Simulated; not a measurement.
```sh
dft run in.yaml --threads 2 --pin off --events-out ev --progress --plain --max-ram 4352MiB
```

```yaml
crystal:
  periodic: [false, false, false]
  atoms:
    - {symbol: O, position_ang: [-1.577235, -0.754590, 1.294015]}
    - {symbol: B, position_ang: [1.037590, 2.038667, 0.027360]}
    - {symbol: O, position_ang: [0.529701, 0.813654, 0.161876]}
    - {symbol: Al, position_ang: [-0.155386, -0.700288, 0.387799]}
    - {symbol: H, position_ang: [-2.055296, -1.558468, 1.487073]}
    - {symbol: H, position_ang: [0.714038, 2.716474, -0.914282]}
    - {symbol: H, position_ang: [0.534615, -1.963867, -0.235993]}
    - {symbol: H, position_ang: [1.819476, 2.451397, 0.845449]}
basis:
  gaussian: {orbitals: def2-TZVPP}
hamiltonian: {xc: r2scan, dispersion: d4}
```

Work out the structure from the coordinates.

The molecule is AlBH4O2. The point group is Cs. Coordination: 1 O bent; 1 B trigonal planar; 1 O linear; 1 Al trigonal planar.

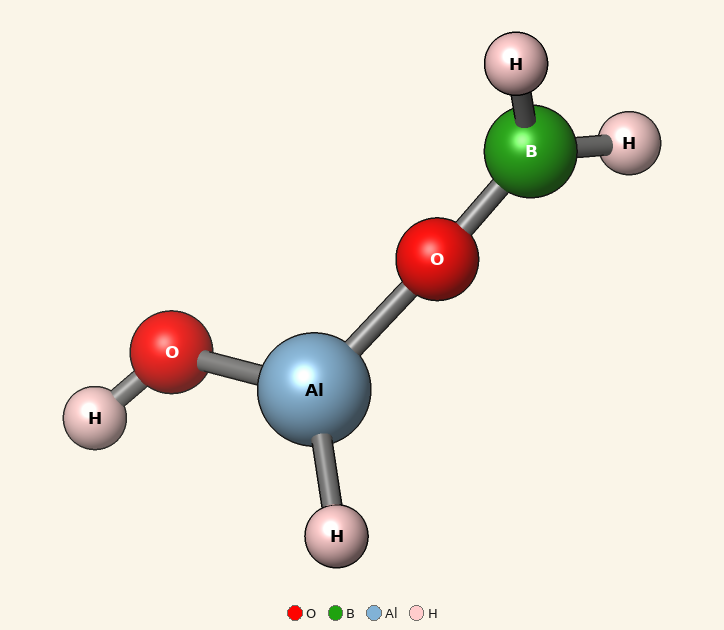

Run time: the r2SCAN-D4/def2-TZVPP run behind this (8 atoms in its input) took 2.9 s (wall time) on 2 threads of Intel Xeon Platinum 8488C. The host was shared, and the program was a development build.
